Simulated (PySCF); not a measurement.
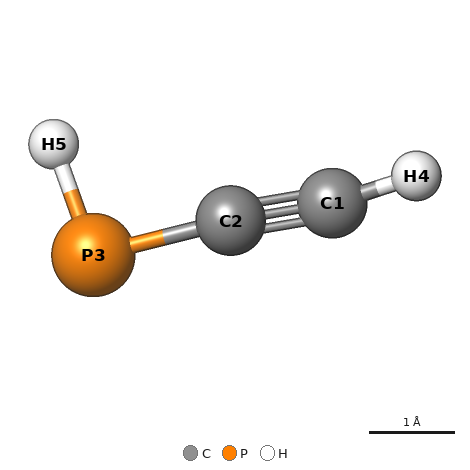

Orthographic view with a scale bar. Charge −1, singlet. Geometry: a distorted geometry made from a computed GFN2-xTB structure, not a minimum.

Reconstruct the coordinates (Å) as seen: x to the right, y up, z towards the viewer, origin at the mean of the atomic positions.

```xyz
5
C2H2P
C    1.26  -0.04   0.08
C    0.06  -0.25   0.18
P   -1.56  -0.65  -0.22
H    2.26   0.28   0.38
H   -2.03   0.66  -0.42
```

Time and hardware: the PBE0/pcSseg-1 NMR shielding run behind this (5 atoms in its input) took 4.7 s (wall time) on one thread (processor not recorded).
